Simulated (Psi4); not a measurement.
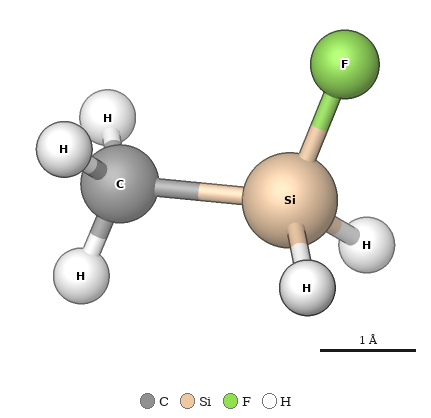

Figure 1. The structure (ball-and-stick view, seen at a tilt).

# Single-point calculation of CH5FSi

System: CH5FSi.
Method: CCSD(T)/6-311+G**, RHF (Psi4 1.11).

The geometry comes from this level: PBE0-D4/def2-TZVP.

Input (ch5fsi.in)
```
memory 1600 mb

molecule molecule1 {
  0 1
  C     -0.521400     0.700300    -0.437000
  Si     0.448400    -0.642000     0.395200
  F      1.946500    -0.649600    -0.178800
  H     -0.562400     0.542500    -1.517100
  H     -1.546700     0.713200    -0.056500
  H     -0.077200     1.680300    -0.248400
  H      0.538700    -0.420800     1.860700
  H     -0.133700    -1.981200     0.126000
  symmetry c1
  no_reorient
  no_com
}

set {
  basis 6-311+G**
  reference rhf
  puream true
  e_convergence 1e-09
  d_convergence 1e-08
  scf_type pk
  num_frozen_docc 7
}

energy_value, wavefunction = energy('ccsd(t)', return_wfn=True)
print_variables()
```

Run on 1 thread of Intel Xeon @ 2.50GHz (Skylake/Cascade Lake), 12 GiB of memory available, shared host.

Run as:
```bash
psi4 ch5fsi.in ch5fsi.out -n 1
```

Log
```
Psi4 1.11 release

   => Loading Basis Set <=

    Name: 6-311+G**
    Role: ORBITAL
    Keyword: BASIS

         ---------------------------------------------------------
                                   SCF
                              RHF Reference
                        1 Threads,   1525 MiB Core
         ---------------------------------------------------------

  ==> Geometry <==

    Molecular point group: c1
    Full point group: C1

    Geometry (in Angstrom), charge = 0, multiplicity = 1:

       Center              X                  Y                   Z               Mass
    ------------   -----------------  -----------------  -----------------  -----------------
         C           -0.521400000000     0.700300000000    -0.437000000000    12.000000000000
         SI           0.448400000000    -0.642000000000     0.395200000000    27.976926534650
         F            1.946500000000    -0.649600000000    -0.178800000000    18.998403162730
         H           -0.562400000000     0.542500000000    -1.517100000000     1.007825032230
         H           -1.546700000000     0.713200000000    -0.056500000000     1.007825032230
         H           -0.077200000000     1.680300000000    -0.248400000000     1.007825032230
         H            0.538700000000    -0.420800000000     1.860700000000     1.007825032230
         H           -0.133700000000    -1.981200000000     0.126000000000     1.007825032230

  Running in c1 symmetry.

  Rotational constants: A =      0.66359  B =      0.15402  C =      0.13407 [cm^-1]
  Rotational constants: A =  19893.89952  B =   4617.51955  C =   4019.17263 [MHz]
  Nuclear repulsion =  115.959115419017664

  Charge       = 0
  Multiplicity = 1
  Electrons    = 34
  Nalpha       = 17
  Nbeta        = 17

  ==> Algorithm <==

  SCF Algorithm Type is PK.
  DIIS enabled.
  MOM disabled.
  Fractional occupation disabled.
  Guess Type is SAD.
  Energy threshold   = 1.00e-09
  Density threshold  = 1.00e-08
  Integral threshold = 1.00e-12

  ==> Primary Basis <==

  Basis Set: 6-311+G**
    Blend: 6-311+G**
    Number of shells: 54
    Number of basis functions: 104
    Number of Cartesian functions: 107
    Spherical Harmonics?: true
    Max angular momentum: 2

  ==> Integral Setup <==

  Using in-core PK algorithm.
   Calculation information:
      Number of atoms:                   8
      Number of AO shells:              54
      Number of primitives:             93
      Number of atomic orbitals:       107
      Number of basis functions:       104

      Integral cutoff                 1.00e-12
      Number of threads:                 1

  Performing in-core PK
  Using 29817060 doubles for integral storage.
  We computed 1020104 shell quartets total.
  Whereas there are 1103355 unique shell quartets.

  ==> DiskJK: Disk-Based J/K Matrices <==

    J tasked:                  Yes
    K tasked:                  Yes
    wK tasked:                  No
    Memory [MiB]:             1144
    Schwarz Cutoff:          1E-12

  Minimum eigenvalue in the overlap matrix is 9.4090607949E-04.
  Reciprocal condition number of the overlap matrix is 1.1974666016E-04.
    Using symmetric orthogonalization.

  ==> Pre-Iterations <==

  SCF Guess: Superposition of Atomic Densities via on-the-fly atomic UHF (no occupation information).

   -------------------------
    Irrep   Nso     Nmo
   -------------------------
     A        104     104
   -------------------------
    Total     104     104
   -------------------------

  ==> Iterations <==

                        Total Energy        Delta E     RMS |[F,P]|

   @RHF iter SAD:  -428.47278988860643   -4.28473e+02   0.00000e+00
   @RHF iter   1:  -429.15621963267512   -6.83430e-01   4.59541e-03 DIIS/ADIIS
   @RHF iter   2:  -429.24184968882849   -8.56301e-02   2.38835e-03 DIIS/ADIIS
   @RHF iter   3:  -429.26353331426560   -2.16836e-02   3.88146e-04 DIIS/ADIIS
   @RHF iter   4:  -429.26467891314559   -1.14560e-03   1.36918e-04 DIIS/ADIIS
   @RHF iter   5:  -429.26483184203840   -1.52929e-04   2.89837e-05 DIIS
   @RHF iter   6:  -429.26483911507609   -7.27304e-06   5.80563e-06 DIIS
   @RHF iter   7:  -429.26483954934605   -4.34270e-07   1.04657e-06 DIIS
   @RHF iter   8:  -429.26483956266736   -1.33213e-08   1.65318e-07 DIIS
   @RHF iter   9:  -429.26483956306720   -3.99837e-10   3.61402e-08 DIIS
   @RHF iter  10:  -429.26483956308709   -1.98952e-11   7.27189e-09 DIIS
  Energy and wave function converged.

  ==> Post-Iterations <==

    Orbital Energies [Eh]
    ---------------------

    Doubly Occupied:

       1A    -68.815639     2A    -26.277180     3A    -11.219511
       4A     -6.158822     5A     -4.267373     6A     -4.265360
       7A     -4.265208     8A     -1.579964     9A     -0.964179
      10A     -0.755451    11A     -0.661582    12A     -0.661098
      13A     -0.621228    14A     -0.573880    15A     -0.563493
      16A     -0.475723    17A     -0.466869

    Virtual:

      18A      0.056511    19A      0.071720    20A      0.076396
      21A      0.080288    22A      0.115245    23A      0.123263
      24A      0.125232    25A      0.169255    26A      0.190153
      27A      0.199810    28A      0.212952    29A      0.255607
      30A      0.262373    31A      0.266710    32A      0.354694
      33A      0.367573    34A      0.377432    35A      0.401870
      36A      0.404444    37A      0.428451    38A      0.457866
      39A      0.511521    40A      0.513746    41A      0.534292
      42A      0.597521    43A      0.602148    44A      0.638797
      45A      0.715320    46A      0.811972    47A      0.826954
      48A      0.842863    49A      0.867673    50A      0.914491
      51A      1.052057    52A      1.065672    53A      1.108702
      54A      1.193333    55A      1.320252    56A      1.334696
      57A      1.437975    58A      1.463788    59A      1.518999
      60A      1.552820    61A      1.648683    62A      1.668143
      63A      1.686708    64A      1.707155    65A      1.765892
      66A      1.811923    67A      1.831838    68A      1.849728
      69A      1.889354    70A      1.959597    71A      2.026803
      72A      2.029686    73A      2.233405    74A      2.315920
      75A      2.350892    76A      2.385575    77A      2.482686
      78A      2.505437    79A      2.772862    80A      2.820933
      81A      2.821202    82A      2.848830    83A      2.878894
      84A      2.984780    85A      2.988303    86A      3.131494
      87A      3.607076    88A      4.129054    89A      4.140178
      90A      4.232549    91A      4.235372    92A      4.297018
      93A      4.301442    94A      4.630287    95A      6.208929
      96A      6.971414    97A      6.975434    98A      7.018494
      99A     12.284588   100A     12.325226   101A     12.341654
     102A     25.089145   103A     68.792526   104A    143.967958

    Final Occupation by Irrep:
              A
    DOCC [    17 ]
    NA   [    17 ]
    NB   [    17 ]

  @RHF Final Energy:  -429.26483956308709

   => Energetics <=

    Nuclear Repulsion Energy =            115.9591154190176638
    One-Electron Energy =                -825.2627932137756943
    Two-Electron Energy =                 280.0388382316709794
    Total Energy =                       -429.2648395630870937

Computation Completed

Properties will be evaluated at   0.000000,   0.000000,   0.000000 [a0]

Properties computed using the SCF density matrix

 Multipole Moments:

 ------------------------------------------------------------------------------------
     Multipole            Electronic (a.u.)      Nuclear  (a.u.)        Total (a.u.)
 ------------------------------------------------------------------------------------

 L = 1.  Multiply by 2.5417464519 to convert [e a0] to [Debye]
 Dipole X            :        -36.4662434           35.6901235           -0.7761199
 Dipole Y            :         19.3063777          -19.0835883            0.2227894
 Dipole Z            :         -2.6702239            2.7709054            0.1006815
 Magnitude           :                                                    0.8137162

 ------------------------------------------------------------------------------------

	total time  =          4 seconds =       0.07 minutes
 MINTS: Wrapper to libmints.

   Calculation information:
      Number of threads:                 1
      Number of atoms:                   8
      Number of AO shells:              54
      Number of SO shells:              54
      Number of primitives:             93
      Number of atomic orbitals:       107
      Number of basis functions:       104

      Number of irreps:                  1
      Integral cutoff                 1.00e-12
      Number of functions per irrep: [ 104 ]

 OEINTS: Overlap, kinetic, potential, dipole, and quadrupole integrals
         stored in file 35.

      Computing two-electron integrals...done
      Computed 13708666 non-zero two-electron integrals.
        Stored in file 33.

	Wfn Parameters:
	--------------------
	Wavefunction         = CCSD_T
	Number of irreps     = 1
	Number of MOs        = 104
	Number of active MOs = 97
	AO-Basis             = NONE
	Semicanonical        = false
	Reference            = RHF
	Print Level          = 1

	IRREP	# MOs	# FZDC	# DOCC	# SOCC	# VIRT	# FZVR
	-----	-----	------	------	------	------	------
	 A	   104	    7	    10	    0	    87	    0
	Transforming integrals...
	IWL integrals will be deleted.
	(OO|OO)...
	Presorting SO-basis two-electron integrals.
	Sorting File: SO Ints (nn|nn) nbuckets = 1
	Constructing frozen core operators
	Starting first half-transformation.
	Sorting half-transformed integrals.
	First half integral transformation complete.
	Starting second half-transformation.
	Two-electron integral transformation complete.
	(OO|OV)...
	Starting second half-transformation.
	Two-electron integral transformation complete.
	(OO|VV)...
	Starting second half-transformation.
	Two-electron integral transformation complete.
	(OV|OO)...
	Starting first half-transformation.
	Sorting half-transformed integrals.
	First half integral transformation complete.
	Starting second half-transformation.
	Two-electron integral transformation complete.
	(OV|OV)...
	Starting second half-transformation.
	Two-electron integral transformation complete.
	(OV|VV)...
	Starting second half-transformation.
	Two-electron integral transformation complete.
	(VV|OO)...
	Starting first half-transformation.
	Sorting half-transformed integrals.
	First half integral transformation complete.
	Starting second half-transformation.
	Two-electron integral transformation complete.
	(VV|OV)...
	Starting second half-transformation.
	Two-electron integral transformation complete.
	(VV|VV)...
	Starting second half-transformation.
	Two-electron integral transformation complete.
	Frozen core energy     =   -468.68241715019377

	Size of irrep 0 of <ab|cd> integrals:     57.290 (MW) /    458.318 (MB)
	Total:                                    57.290 (MW) /    458.318 (MB)

	Size of irrep 0 of <ia|bc> integrals:      6.585 (MW) /     52.680 (MB)
	Total:                                     6.585 (MW) /     52.680 (MB)

	Size of irrep 0 of tijab amplitudes:       0.757 (MW) /      6.055 (MB)
	Total:                                     0.757 (MW) /      6.055 (MB)

	Nuclear Rep. energy          =    115.95911541901766
	SCF energy                   =   -429.26483956308709
	One-electron energy          =   -138.43614512596184
	Two-electron energy          =     61.89460729405148
	Reference energy             =   -429.26483956308647

	total time  =         10 seconds =       0.17 minutes
            **************************
            *                        *
            *        CCENERGY        *
            *                        *
            **************************

    Nuclear Rep. energy (wfn)     =  115.959115419017664
    SCF energy          (wfn)     = -429.264839563087094
    Reference energy    (file100) = -429.264839563086468

    Input parameters:
    -----------------
    Wave function   =     CCSD_T
    Reference wfn   =     RHF
    Brueckner       =     No
    Memory (Mbytes) =     1600.0
    Maxiter         =     50
    R_Convergence   =     1.0e-07
    E_Convergence   =     1.0e-09
    Restart         =     Yes
    DIIS            =     Yes
    AO Basis        =     NONE
    ABCD            =     NEW
    Cache Level     =     2
    Cache Type      =     LOW
    Print Level     =     1
    Num. of threads =     1
    # Amps to Print =     10
    Print MP2 Amps? =     No
    Analyze T2 Amps =     No
    Print Pair Ener =     No
    Local CC        =     No
    SCS-MP2         =     False
    SCSN-MP2        =     False
    SCS-CCSD        =     False

MP2 correlation energy -0.4678242811666085
                Solving CC Amplitude Equations
                ------------------------------
  Iter             Energy              RMS        T1Diag      D1Diag    New D1Diag    D2Diag
  ----     ---------------------    ---------   ----------  ----------  ----------   --------
     0        -0.467824281166609    0.000e+00    0.000000    0.000000    0.000000    0.120164
     1        -0.485171473374656    6.451e-02    0.008804    0.020523    0.020523    0.131660
     2        -0.497931009034381    2.101e-02    0.008801    0.019238    0.019238    0.136776
     3        -0.500521909746679    8.763e-03    0.010193    0.022998    0.022998    0.138863
     4        -0.500382559164472    1.630e-03    0.010363    0.023398    0.023398    0.139063
     5        -0.500418832791967    5.826e-04    0.010427    0.023620    0.023620    0.139128
     6        -0.500429632048358    1.502e-04    0.010442    0.023675    0.023675    0.139137
     7        -0.500426327353364    5.219e-05    0.010444    0.023690    0.023690    0.139137
     8        -0.500425793663642    1.379e-05    0.010445    0.023694    0.023694    0.139137
     9        -0.500426204755332    4.407e-06    0.010445    0.023695    0.023695    0.139137
    10        -0.500426062466130    1.579e-06    0.010445    0.023696    0.023696    0.139137
    11        -0.500426016377935    5.105e-07    0.010445    0.023696    0.023696    0.139137
    12        -0.500425994182193    1.929e-07    0.010445    0.023696    0.023696    0.139137
    13        -0.500425986450995    6.239e-08    0.010445    0.023696    0.023696    0.139137
    14        -0.500425985021987    2.300e-08    0.010445    0.023696    0.023696    0.139137
    15        -0.500425985280726    1.010e-08    0.010445    0.023696    0.023696    0.139137
    16        -0.500425985318927    3.629e-09    0.010445    0.023696    0.023696    0.139137

    Iterations converged.

    Largest TIA Amplitudes:
              3  10        -0.0162289621
              4  12         0.0117916540
              5   7         0.0091381836
              4  18        -0.0088863628
              3  11        -0.0082692573
              4  19         0.0081634273
              4   9         0.0075020900
              9  35         0.0068810935
              3  22        -0.0067410591
              2   7        -0.0066868171

    Largest TIjAb Amplitudes:
      6   6  28  28        -0.0277558434
      7   7  29  29        -0.0249631409
      8   8  10  10        -0.0215139774
      6   6  11  11        -0.0212937032
      6   6  11  28        -0.0198527644
      6   6  28  11        -0.0198527644
      8   8  13  13        -0.0183526121
      9   9  19  19        -0.0170904214
      3   3  42  42        -0.0169608449
      7   7  12  12        -0.0168131132

    SCF energy       (wfn)                    = -429.264839563087094
    Reference energy (file100)                = -429.264839563086468

    Opposite-spin MP2 correlation energy      =   -0.360386391743171
    Same-spin MP2 correlation energy          =   -0.107437889423437
    Singles MP2 correlation energy            =   -0.000000000000000
    MP2 correlation energy                    =   -0.467824281166609
      * MP2 total energy                      = -429.732663844253068

    Opposite-spin CCSD correlation energy     =   -0.401919861684553
    Same-spin CCSD correlation energy         =   -0.098506123634374
    Singles CCSD correlation energy           =    0.000000000000000
    CCSD correlation energy                   =   -0.500425985318927
      * CCSD total energy                     = -429.765265548405409

            **************************
            *                        *
            *        CCTRIPLES       *
            *                        *
            **************************

    Wave function   =    CCSD_T
    Reference wfn   =      RHF

    Nuclear Rep. energy (wfn)                =  115.959115419017664
    SCF energy          (wfn)                = -429.264839563087094
    Reference energy    (file100)            = -429.264839563086468
    CCSD energy         (file100)            =   -0.500425985318927
    Total CCSD energy   (file100)            = -429.765265548405409

    Number of ijk index combinations:              220
    Approx. words needed per explicit thread:         2634012
    Number of threads for explicit ijk threading:    1

    MKL num_threads set to 1 for explicit threading.

    (T) energy                                =   -0.012567973525664
      * CCSD(T) total energy                  = -429.777833521931086

  Variable Map:
  ----------------------------------------------------------------------------
  "(T) CORRECTION ENERGY"                 =>      -0.012567973526
  "CC D1 DIAGNOSTIC"                      =>       0.023696139381
  "CC D2 DIAGNOSTIC"                      =>       0.139137394274
  "CC NEW D1 DIAGNOSTIC"                  =>       0.023696139381
  "CC T1 DIAGNOSTIC"                      =>       0.010444923827
  "CCSD CORRELATION ENERGY"               =>      -0.500425985319
  "CCSD DOUBLES ENERGY"                   =>      -0.500425985319
  "CCSD ITERATIONS"                       =>      16.000000000000
  "CCSD OPPOSITE-SPIN CORRELATION ENERGY" =>      -0.401919861685
  "CCSD SAME-SPIN CORRELATION ENERGY"     =>      -0.098506123634
  "CCSD SINGLES ENERGY"                   =>       0.000000000000
  "CCSD TOTAL ENERGY"                     =>    -429.765265548405
  "CCSD(T) CORRELATION ENERGY"            =>      -0.512993958845
  "CCSD(T) TOTAL ENERGY"                  =>    -429.777833521931
  "CURRENT CORRELATION ENERGY"            =>      -0.512993958845
  "CURRENT ENERGY"                        =>    -429.777833521931
  "CURRENT REFERENCE ENERGY"              =>    -429.264839563087
  "DD SOLVATION ENERGY"                   =>       0.000000000000
  "HF KINETIC ENERGY"                     =>     429.147693598268
  "HF POTENTIAL ENERGY"                   =>    -858.412533161355
  "HF TOTAL ENERGY"                       =>    -429.264839563087
  "HF VIRIAL RATIO"                       =>       2.000272973539
  "MP2 CORRELATION ENERGY"                =>      -0.467824281167
  "MP2 DOUBLES ENERGY"                    =>      -0.467824281167
  "MP2 OPPOSITE-SPIN CORRELATION ENERGY"  =>      -0.360386391743
  "MP2 SAME-SPIN CORRELATION ENERGY"      =>      -0.107437889423
  "MP2 SINGLES ENERGY"                    =>      -0.000000000000
  "MP2 TOTAL ENERGY"                      =>    -429.732663844253
  "NUCLEAR REPULSION ENERGY"              =>     115.959115419018
  "ONE-ELECTRON ENERGY"                   =>    -825.262793213776
  "PCM POLARIZATION ENERGY"               =>       0.000000000000
  "PE ENERGY"                             =>       0.000000000000
  "SCF ITERATION ENERGY"                  =>    -429.264839563087
  "SCF ITERATIONS"                        =>      10.000000000000
  "SCF TOTAL ENERGY"                      =>    -429.264839563087
  "TWO-ELECTRON ENERGY"                   =>     280.038838231671

  Array Variable Map:
  ----------------------------------------------------------------------------
  "CURRENT DIPOLE"                        =>      -0.776119920346 ... 0.100681536037 1 by 3
  "SCF DIPOLE"                            =>      -0.776119920346 ... 0.100681536037 1 by 3
  "SCF TOTAL ENERGIES"                    =>    -428.472789888606 ... -429.264839563087 1 by 11

    Psi4 run time: 0:01:01.66
```

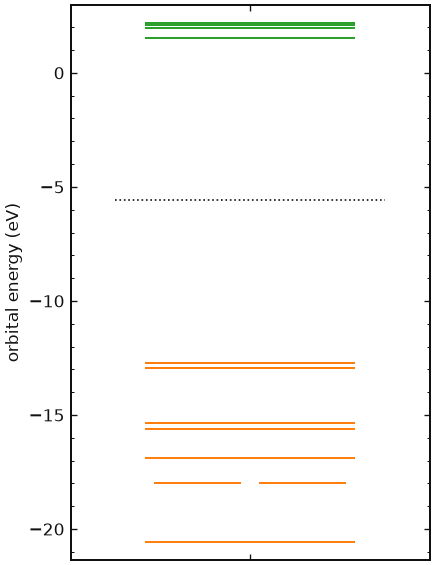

Figure 2. Orbital energies near the frontier (SCF reference); the dotted line parts filled from empty levels, and levels within 0.02 eV of each other stand side by side. Highest filled −12.70 eV, lowest empty 1.54 eV, 14.24 eV apart.

Key numbers

| quantity | value |
| --- | --- |
| outcome | converged |
| total energy | −429.777834 hartree |
| SCF energy | −429.264840 hartree |
| MP2 energy | −429.732664 hartree |
| CCSD energy | −429.765266 hartree |
| correlation energy | −0.512994 hartree |
| (T) correction | −0.012568 hartree |
| basis functions | 104 |
| T1 diagnostic | 0.010 |
| HOMO of the SCF reference | −12.70 eV |
| LUMO of the SCF reference | 1.54 eV |
| wall time | 64 s |
| peak memory | 1 GiB |
